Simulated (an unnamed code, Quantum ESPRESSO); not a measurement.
# Charging Li(110), 5 layers, part 2 of 5

Aim: potential against charge for Li(110), 5 layers facing a metal electrode, and the capacitance that follows.

Quantum ESPRESSO 7.5; plane-wave DFT, PBE, GBRV ultrasoft pseudopotentials; geometry by the unnamed code with PAW datasets.

So far. Step 2 (Relaxation with the unnamed code): The relaxation lowers the energy by 2 meV an atom. Held were the atoms numbered 1, 2 and 3; the forces quoted are those on the free ones.

### Step 3. Ground state: charge -0.0258 e

ESM with bc3 puts vacuum below and a metal electrode at the cell's upper end, z = c/2, which holds the counter charge and sets the zero of potential. tot_charge counts missing electrons, so a negative value adds electrons. The energies and forces that the log prints for charged cells are not used here.

Level of this step: plane-wave DFT, PBE, GBRV ultrasoft pseudopotentials (Quantum ESPRESSO 7.5).

q0.in

```
&control
  prefix = 'q0'
  outdir = './out'
  pseudo_dir = './pseudo'
  calculation = 'scf'
  tprnfor = .true.
/
&system
  ibrav = 0
  nat = 5
  ntyp = 1
  ecutwfc = 40
  ecutrho = 200
  occupations = 'smearing'
  smearing = 'mv'
  degauss = 0.02
  assume_isolated = 'esm'
  esm_bc = 'bc3'
  tot_charge = -0.0258
/
&electrons
  conv_thr = 1e-08
  mixing_beta = 0.4
  electron_maxstep = 120
  mixing_mode = 'local-TF'
/
ATOMIC_SPECIES
  Li  6.9400  li_pbe_v1.4.uspp.F.UPF
CELL_PARAMETERS angstrom
  2.46780266630000 -1.74500000000000 0.00000000000000
  2.46780266630000 1.74500000000000 0.00000000000000
  0.00000000000000 0.00000000000000 24.87121066540000
ATOMIC_POSITIONS crystal
  Li  0.000000000000 0.000000000000 -0.093423532982
  Li  0.500000000000 0.500000000000 0.005799729518
  Li  0.000000000000 0.000000000000 0.105022992118
  Li  0.500000000000 0.500000000000 0.201368509784
  Li  0.000000000000 0.000000000000 0.294459182885
K_POINTS automatic
  8 8 1 0 0 0
```

On the command line:

```bash
$ OMP_NUM_THREADS=1 mpirun -n 2 pw.x -nk 2 -in q0.in > q0.out
```

Output:

```text
Program PWSCF v.7.5 starts
[citation notice left out]

     Parallel version (MPI & OpenMP), running on       2 processor cores
     Number of MPI processes:                 2
     Threads/MPI process:                     1

     MPI processes distributed on     1 nodes
[...]
Current dimensions of program PWSCF are:
     Max number of different atomic species (ntypx) = 10
     Max number of k-points (npk) =  40000
     Max angular momentum in pseudopotentials (lmaxx) =  4
     Message from routine setup:
     using ibrav=0 with symmetry is DISCOURAGED, use correct ibrav instead

     K-points division:     npool     =       2
     Subspace diagonalization in iterative solution of the eigenvalue problem:
     a serial algorithm will be used

     G-vector sticks info
     --------------------
     sticks:   dense  smooth     PW     G-vecs:    dense   smooth      PW
     Sum         483     395    129                68917    49455    9067

     Using Slab Decomposition

     bravais-lattice index     =            0
     lattice parameter (alat)  =       5.7116  a.u.
     unit-cell volume          =    1445.5376 (a.u.)^3
     number of atoms/cell      =            5
     number of atomic types    =            1
     number of electrons       =        15.03
     number of Kohn-Sham states=           12
     kinetic-energy cutoff     =      40.0000  Ry
     charge density cutoff     =     200.0000  Ry
     scf convergence threshold =      1.0E-08
     mixing beta               =       0.4000
     number of iterations used =            8  local-TF  mixing
     Exchange-correlation=  SLA  PW   PBX  PBC
                           (   1   4   3   4   0   0   0)

     Effective Screening Medium Method
     =================================
     Boundary Conditions: Vacuum-Slab-Metal
     total charge in unit cell        =  -0.0258
     grid points for fit at edges     =        4

     celldm(1)=   5.711562  celldm(2)=   0.000000  celldm(3)=   0.000000
     celldm(4)=   0.000000  celldm(5)=   0.000000  celldm(6)=   0.000000

     crystal axes: (cart. coord. in units of alat)
               a(1) = (   0.816497  -0.577350   0.000000 )
               a(2) = (   0.816497   0.577350   0.000000 )
               a(3) = (   0.000000   0.000000   8.228883 )

     reciprocal axes: (cart. coord. in units 2 pi/alat)
               b(1) = (  0.612372 -0.866025  0.000000 )
               b(2) = (  0.612372  0.866025 -0.000000 )
               b(3) = ( -0.000000  0.000000  0.121523 )

     PseudoPot. # 1 for Li read from file:
     ./pseudo/li_pbe_v1.4.uspp.F.UPF
     Pseudo is Ultrasoft, Zval =  3.0
     Generated by new atomic code, or converted to UPF format
     Using radial grid of  751 points,  5 beta functions with:
                l(1) =   0
                l(2) =   0
                l(3) =   0
                l(4) =   1
                l(5) =   1
     Q(r) pseudized with 10 coefficients,  rinner =    1.150   1.150   1.150

     atomic species   valence    mass     pseudopotential
     Li                3.00     6.94000     Li( 1.00)

      4 Sym. Ops. (no inversion) found

   Cartesian axes

     site n.     atom                  positions (alat units)
         1        Li     tau(   1) = (   0.0000000   0.0000000  -0.7687713  )
         2        Li     tau(   2) = (   0.8164966   0.0000000   0.0477253  )
         3        Li     tau(   3) = (   0.0000000   0.0000000   0.8642219  )
         4        Li     tau(   4) = (   0.8164966   0.0000000   1.6570378  )
         5        Li     tau(   5) = (   0.0000000   0.0000000   2.4230701  )

     number of k points=    21  Marzari-Vanderbilt smearing, width (Ry)=  0.0200
                       cart. coord. in units 2pi/alat
        k(    1) = (   0.0000000   0.0000000   0.0000000), wk =   0.0312500
        k(    2) = (   0.0765466   0.1082532   0.0000000), wk =   0.1250000
        k(    3) = (   0.1530931   0.2165064   0.0000000), wk =   0.1250000
        k(    4) = (   0.2296397   0.3247595   0.0000000), wk =   0.1250000
        k(    5) = (  -0.3061862  -0.4330127   0.0000000), wk =   0.0625000
        k(    6) = (   0.1530931   0.0000000   0.0000000), wk =   0.0625000
        k(    7) = (   0.2296397   0.1082532   0.0000000), wk =   0.1250000
        k(    8) = (   0.3061862   0.2165064   0.0000000), wk =   0.1250000
        k(    9) = (  -0.2296397  -0.5412659   0.0000000), wk =   0.1250000
        k(   10) = (  -0.1530931  -0.4330127   0.0000000), wk =   0.1250000
[...]
k(   21) = (  -0.6123724   0.0000000   0.0000000), wk =   0.0312500

     Dense  grid:    68917 G-vectors     FFT dimensions: (  25,  25, 216)

     Smooth grid:    49455 G-vectors     FFT dimensions: (  24,  24, 192)

     Initial potential from superposition of free atoms

     starting charge      12.7463, renormalised to      15.0258

     negative rho (up, down):  8.635E-05 0.000E+00
     Starting wfcs are   25 randomized atomic wfcs

     Self-consistent Calculation

     iteration #  1     ecut=    40.00 Ry     beta= 0.40
     Davidson diagonalization with overlap
     ethr =  1.00E-02,  avg # of iterations =  2.7

     negative rho (up, down):  8.471E-03 0.000E+00

     total energy              =     -72.51836298 Ry
     estimated scf accuracy    <       4.69349025 Ry

     iteration #  2     ecut=    40.00 Ry     beta= 0.40
[...]
negative rho (up, down):  1.223E-02 0.000E+00

[...]
total energy              =     -72.47053405 Ry
     estimated scf accuracy    <       0.46844571 Ry

     iteration #  3     ecut=    40.00 Ry     beta= 0.40
[...]
negative rho (up, down):  1.578E-02 0.000E+00

[...]
total energy              =     -72.40621865 Ry
     estimated scf accuracy    <       0.54122827 Ry

     iteration #  4     ecut=    40.00 Ry     beta= 0.40
[...]
negative rho (up, down):  2.983E-02 0.000E+00

[...]
total energy              =     -72.29755715 Ry
     estimated scf accuracy    <       0.17199450 Ry

     iteration #  5     ecut=    40.00 Ry     beta= 0.40
[...]
negative rho (up, down):  2.780E-02 0.000E+00

[...]
iteration #  9     ecut=    40.00 Ry     beta= 0.40
[...]
c_bands:  1 eigenvalues not converged
[...]
negative rho (up, down):  1.202E-02 0.000E+00

[...]
total energy              =     -72.32987932 Ry
     estimated scf accuracy    <       0.00638107 Ry

     iteration # 10     ecut=    40.00 Ry     beta= 0.40
[...]
negative rho (up, down):  6.873E-03 0.000E+00

[...]
total energy              =     -72.32847865 Ry
     estimated scf accuracy    <       0.00439680 Ry

     iteration # 11     ecut=    40.00 Ry     beta= 0.40
[...]
c_bands:  1 eigenvalues not converged
     c_bands:  1 eigenvalues not converged
     c_bands:  1 eigenvalues not converged
[...]
negative rho (up, down):  6.565E-03 0.000E+00

[...]
total energy              =     -72.32818738 Ry
     estimated scf accuracy    <       0.00129029 Ry

     iteration # 12     ecut=    40.00 Ry     beta= 0.40
[...]
c_bands:  1 eigenvalues not converged
     c_bands:  1 eigenvalues not converged
     c_bands:  1 eigenvalues not converged
     c_bands:  1 eigenvalues not converged
     c_bands:  1 eigenvalues not converged
     c_bands:  1 eigenvalues not converged
[...]
negative rho (up, down):  2.112E-03 0.000E+00

[...]
total energy              =     -72.32731427 Ry
     estimated scf accuracy    <       0.00189919 Ry

     iteration # 13     ecut=    40.00 Ry     beta= 0.40
[...]
c_bands:  1 eigenvalues not converged
     c_bands:  1 eigenvalues not converged
     c_bands:  1 eigenvalues not converged
     c_bands:  1 eigenvalues not converged
     c_bands:  1 eigenvalues not converged
     c_bands:  1 eigenvalues not converged
     c_bands:  1 eigenvalues not converged
     c_bands:  2 eigenvalues not converged
     c_bands:  1 eigenvalues not converged
[...]
negative rho (up, down):  9.325E-05 0.000E+00

[...]
total energy              =     -72.32742639 Ry
     estimated scf accuracy    <       0.00008537 Ry

     iteration # 14     ecut=    40.00 Ry     beta= 0.40
[...]
c_bands:  2 eigenvalues not converged
     c_bands:  2 eigenvalues not converged
     c_bands:  1 eigenvalues not converged
     c_bands:  1 eigenvalues not converged
     c_bands:  4 eigenvalues not converged
     c_bands:  2 eigenvalues not converged
     c_bands:  1 eigenvalues not converged
     c_bands:  2 eigenvalues not converged
     c_bands:  2 eigenvalues not converged
     c_bands:  2 eigenvalues not converged
     c_bands:  1 eigenvalues not converged
[...]
negative rho (up, down):  5.214E-06 0.000E+00

[...]
total energy              =     -72.32797503 Ry
     estimated scf accuracy    <       0.00008121 Ry

[...]
iteration # 18     ecut=    40.00 Ry     beta= 0.40
[...]
negative rho (up, down):  1.090E-07 0.000E+00

[...]
total energy              =     -72.32781613 Ry
     estimated scf accuracy    <       0.00000163 Ry

     iteration # 19     ecut=    40.00 Ry     beta= 0.40
[...]
c_bands:  1 eigenvalues not converged
     c_bands:  3 eigenvalues not converged
     c_bands:  1 eigenvalues not converged
[...]
negative rho (up, down):  2.724E-07 0.000E+00

[...]
total energy              =     -72.32783980 Ry
     estimated scf accuracy    <       0.00000794 Ry

     iteration # 20     ecut=    40.00 Ry     beta= 0.40
[...]
negative rho (up, down):  1.004E-08 0.000E+00

[...]
total energy              =     -72.32783616 Ry
     estimated scf accuracy    <       0.00000292 Ry

     iteration # 21     ecut=    40.00 Ry     beta= 0.40
[...]
negative rho (up, down):  1.772E-06 0.000E+00

[...]
total energy              =     -72.32792403 Ry
     estimated scf accuracy    <       0.00000235 Ry

     iteration # 22     ecut=    40.00 Ry     beta= 0.40
[...]
negative rho (up, down):  4.808E-06 0.000E+00

[...]
total energy              =     -72.32793452 Ry
     estimated scf accuracy    <       0.00000032 Ry

     iteration # 23     ecut=    40.00 Ry     beta= 0.40
[...]
negative rho (up, down):  2.883E-06 0.000E+00

[...]
total energy              =     -72.32793717 Ry
     estimated scf accuracy    <       0.00000005 Ry

     iteration # 24     ecut=    40.00 Ry     beta= 0.40
[...]
c_bands:  1 eigenvalues not converged
     c_bands:  1 eigenvalues not converged
[...]
negative rho (up, down):  3.290E-06 0.000E+00

[...]
total energy              =     -72.32793648 Ry
     estimated scf accuracy    <       0.00000005 Ry

     iteration # 25     ecut=    40.00 Ry     beta= 0.40
[...]
negative rho (up, down):  2.415E-06 0.000E+00

[...]
End of self-consistent calculation

          k = 0.0000 0.0000 0.0000 (  6185 PWs)   bands (ev):

   -48.7396 -48.6427 -48.3207 -48.2292 -48.2005  -5.1050  -4.7212  -3.9796
    -2.9866  -1.9661  -1.4054   0.6261

          k = 0.0765 0.1083 0.0000 (  6201 PWs)   bands (ev):

   -48.7385 -48.6415 -48.3196 -48.2279 -48.1994  -4.8880  -4.5038  -3.7598
    -2.7587  -1.7121  -1.1205   0.8878

          k = 0.1531 0.2165 0.0000 (  6176 PWs)   bands (ev):

   -48.7357 -48.6387 -48.3167 -48.2248 -48.1969  -4.2365  -3.8554  -3.1135
    -2.1037  -0.9905  -0.2681   1.5469

          k = 0.2296 0.3248 0.0000 (  6163 PWs)   bands (ev):

   -48.7329 -48.6358 -48.3138 -48.2218 -48.1944  -3.1563  -2.8030  -2.1235
    -1.2492  -0.3882   1.1234   1.2781

          k =-0.3062-0.4330 0.0000 (  6186 PWs)   bands (ev):

   -48.7317 -48.6347 -48.3126 -48.2205 -48.1934  -1.7310  -1.6685  -1.5792
    -1.4775  -1.3840   1.3533   1.6286

          k = 0.1531 0.0000 0.0000 (  6175 PWs)   bands (ev):

   -48.7376 -48.6407 -48.3187 -48.2271 -48.1986  -4.8151  -4.4288  -3.6808
    -2.6739  -1.6208  -1.0267   0.9834

[...]
the Fermi energy is    -1.6859 ev

!    total energy              =     -72.32793951 Ry
     estimated scf accuracy    <          2.0E-09 Ry
     smearing contrib. (-TS)   =      -0.00056525 Ry
     internal energy E=F+TS    =     -72.32737426 Ry

     The total energy is F=E-TS. E is the sum of the following terms:
     one-electron contribution =   -2794.22650130 Ry
     hartree contribution      =    1389.57619632 Ry
     xc contribution           =     -16.82456663 Ry
     ewald contribution        =    1349.14749735 Ry

     convergence has been achieved in  25 iterations

     Forces acting on atoms (cartesian axes, Ry/au):

     atom    1 type  1   force =     0.00000000    0.00000000    0.00348261
     atom    2 type  1   force =     0.00000000    0.00000000   -0.00215090
     atom    3 type  1   force =     0.00000000    0.00000000   -0.00173735
     atom    4 type  1   force =     0.00000000    0.00000000   -0.00035554
     atom    5 type  1   force =     0.00000000    0.00000000    0.00069760

     Total force =     0.004515     Total SCF correction =     0.000037

[...]
=------------------------------------------------------------------------------=
   JOB DONE.
=------------------------------------------------------------------------------=
[...]
```

Hardware: 2 MPI ranks of Arm Neoverse V2, shared host.

Numbers from this step:

```
Fermi energy                                                   : -1.686 eV
slope of the potential below                                   : -0.005122 eV/Å
vacuum line at the lower end of the cell, over the Fermi level : 3.302 eV
slope of the potential above                                   : -0.5263 eV/Å
vacuum line at the upper end of the cell, over the Fermi level : 1.691 eV
```

The potential energy, planar mean oscillates, so the rows of the table below give means over windows of 2.47 Å about each position, cut where the curve ends. Its maxima inside the range that stand out by 2 % of the span (Å: eV): -1.1: 1.84, 1.4: 1.89, 3.8: 1.75, 6.2: 1.53, 9.7: 2.86. Its minima: -2.4: -2.73, 0.1: -2.45, 2.6: -2.34, 5.1: -2.32, 7.4: -2.65.

Electrostatic potential energy of an electron; zero at the Fermi level. Potential energy, planar mean against z; means over each step:

```csv
z (Å),"potential energy, planar mean (eV)"
-11.21,3.30
-8.73,3.29
-6.26,3.26
-3.79,1.58
-1.32,-0.251
1.15,-0.146
3.62,-0.245
6.09,-0.491
8.56,1.03
11.03,2.39
```

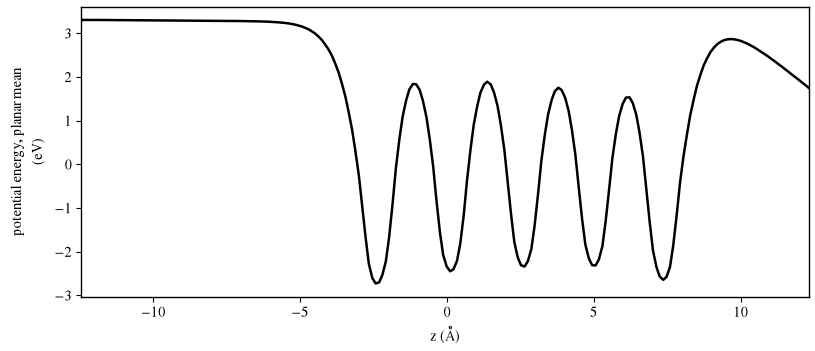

Potential energy, planar mean against z.

Routines nest. By routine:

```csv
routine,calls
PWSCF,1
electrons,1
c_bands,25
cegterg,275
h_psi,2510
fftw,26054
vloc_psi,2510
mix_rho,25
ffts,3003
sum_band,25
calbec,2829
add_vuspsi,2510
h_psi:calbec,2510
s_psi,2510
```

The run needed 25 iterations to bring the estimated error under 1e-08 Ry.

Inside the slab this potential holds the local part of the pseudopotentials, which can be repulsive at the nuclei; only its value in the vacuum has a meaning of its own.

Gauss's law asks for a slope of 180.95 q/A = -0.542 eV/Å in the gap; the run gives -0.526.

### Step 4. SCF with pw.x: charge -0.0129 e

The charge is stepped; where the run before has converged, its density is the start.

q1.in, as its differences from the input of step 3:

```diff
@@ -1,3 +1,3 @@
 &control
-  prefix = 'q0'
+  prefix = 'q1'
   outdir = './out'
@@ -18,3 +18,3 @@
   esm_bc = 'bc3'
-  tot_charge = -0.0258
+  tot_charge = -0.0129
 /
@@ -25,2 +25,3 @@
   mixing_mode = 'local-TF'
+  startingpot = 'file'
 /
```

On the command line:

```bash
$ cp -r out/q0.save out/q1.save
$ OMP_NUM_THREADS=1 mpirun -n 2 pw.x -nk 2 -in q1.in > q1.out
```

Output:

```text
[banner, memory and clock lines left out]
Program PWSCF v.7.5 starts
[...]
Message from routine setup:
[...]
number of electrons       =        15.01
     number of Kohn-Sham states=           12
     kinetic-energy cutoff     =      40.0000  Ry
     charge density cutoff     =     200.0000  Ry
[...]
number of k points=    21  Marzari-Vanderbilt smearing, width (Ry)=  0.0200
[...]
Dense  grid:    68917 G-vectors     FFT dimensions: (  25,  25, 216)
[...]
The initial density is read from file :
[...]
negative rho (up, down):  2.413E-06 0.000E+00
     Starting wfcs are   25 randomized atomic wfcs
[...]
negative rho (up, down):  3.565E-04 0.000E+00
[...]
estimated scf accuracy    <       0.87504380 Ry
[...]
negative rho (up, down):  2.207E-04 0.000E+00
[...]
estimated scf accuracy    <       0.11404197 Ry
[...]
negative rho (up, down):  1.176E-08 0.000E+00
[...]
estimated scf accuracy    <       0.02300233 Ry
[...]
estimated scf accuracy    <       0.00438560 Ry
[...]
estimated scf accuracy    <       0.00172438 Ry
[...]
estimated scf accuracy    <       0.00094254 Ry
[...]
estimated scf accuracy    <       0.00025091 Ry
[...]
estimated scf accuracy    <       0.00080560 Ry
[...]
estimated scf accuracy    <       0.00060763 Ry
[...]
estimated scf accuracy    <       0.00019123 Ry
[...]
negative rho (up, down):  2.884E-07 0.000E+00
[...]
estimated scf accuracy    <       0.00001045 Ry
[...]
negative rho (up, down):  9.301E-07 0.000E+00
[...]
estimated scf accuracy    <       0.00000165 Ry
[...]
negative rho (up, down):  2.045E-07 0.000E+00
[...]
estimated scf accuracy    <       0.00000202 Ry
[...]
negative rho (up, down):  3.925E-05 0.000E+00
[...]
estimated scf accuracy    <       0.00000096 Ry
[...]
negative rho (up, down):  2.186E-05 0.000E+00
[...]
estimated scf accuracy    <       0.00000818 Ry
[...]
negative rho (up, down):  1.046E-05 0.000E+00
[...]
estimated scf accuracy    <       0.00000221 Ry
[...]
negative rho (up, down):  3.332E-06 0.000E+00
[...]
estimated scf accuracy    <       0.00000126 Ry
[...]
negative rho (up, down):  3.080E-06 0.000E+00
[...]
estimated scf accuracy    <       0.00000004 Ry
[...]
negative rho (up, down):  3.573E-06 0.000E+00
[...]
the Fermi energy is    -2.4045 ev
!    total energy              =     -72.32506059 Ry
     estimated scf accuracy    <          1.0E-08 Ry
     smearing contrib. (-TS)   =      -0.00056074 Ry
     internal energy E=F+TS    =     -72.32449985 Ry
[...]
one-electron contribution =   -2793.43130869 Ry
     hartree contribution      =    1388.78112083 Ry
     xc contribution           =     -16.82180934 Ry
     ewald contribution        =    1349.14749735 Ry
     convergence has been achieved in  19 iterations
[...]
Total force =     0.004479     Total SCF correction =     0.000112
[...]
```

Hardware: 2 MPI ranks.

This step gave:

| Item | Value |
| --- | --- |
| Fermi energy | -2.405 eV |
| vacuum line at the lower end of the cell, over the Fermi level | 3.282 eV |
| slope of the potential above | -0.2618 eV/Å |
| vacuum line at the upper end of the cell, over the Fermi level | 2.408 eV |

The electrode's potential over the Fermi level goes from 1.691 to 2.408 eV, the far face's from 3.302 to 3.282 eV.

(Part 2 of 5 ends here.)

[Logs are printed without paths, hosts, clocks, repeated set-up lines and the standing remarks that a program may print on its own settings, such as how far it seeks lower states.]

[Hosts, paths, dates, database ids (printed as entryN), source tags and the programs' standing remarks are cut or masked in the printed files.]

[Maps of the electrostatic potential energy from the unnamed code leave out the sawtooth potential of an applied field or a dipole correction, so their vacuum need not be flat; planar profiles and work functions include it.]
